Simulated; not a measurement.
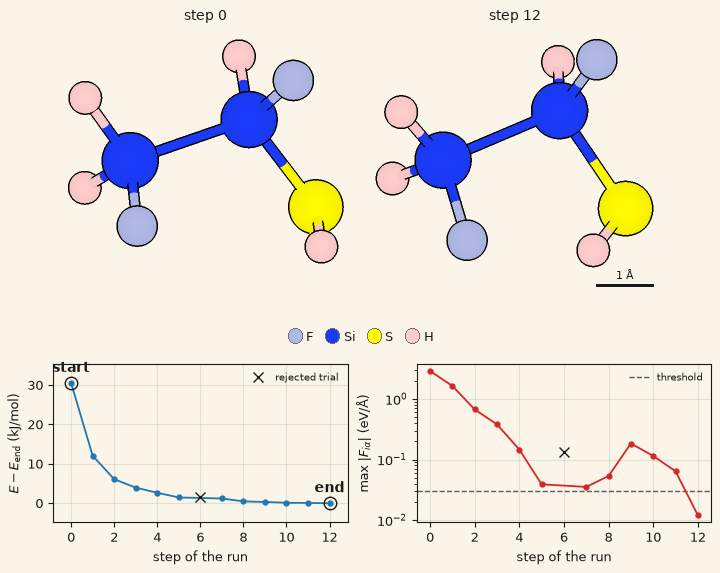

First and last geometry of a relaxation of Si2H4SF2 (coarse preliminary run), with the history of the run. Style: ball-and-stick. Shown from a free direction.

The start comes from a force field.

Level of theory: RKS PBE-D4/def2-SVP. (force threshold 0.03 eV/Å; at most 200 steps)

Did the run converge, and what did it change?

Answer. It converged. The energy falls by 30.5 kJ/mol in 11 accepted moves (12 points after the start). The largest force component goes from 2.9 to 0.012 eV/Å. The line search rejected the trial step at point 6 of the run, counted from 0. An H atom moves most after the best rigid fit: 0.67 Å. Largest moves by element: H 0.67 Å, F 0.56 Å, S 0.30 Å, Si 0.18 Å. Some distances before and after: F–Si 1.566 → 1.655 Å, F–Si 1.582 → 1.646 Å, H–Si 1.555 → 1.500 Å, Si–Si 2.325 → 2.354 Å. Among the angles between lasting bonds that change: Si–Si–S 113.1° → 104.2°, Si–Si–H 108.7° → 116.8°, F–Si–Si 110.7° → 103.5°. Among other motions, groups turn about S–Si by about 30°, Si–Si by about 25°.

A run of the calculation behind this (9 atoms in its input) took 15 s on 4 threads of Arm Neoverse V1. The command was `dft run in.yaml --threads 4 --pin off --events-out ev --progress --plain --max-ram 10444MiB`. The host was shared, so the time is rough. The program was a development build.
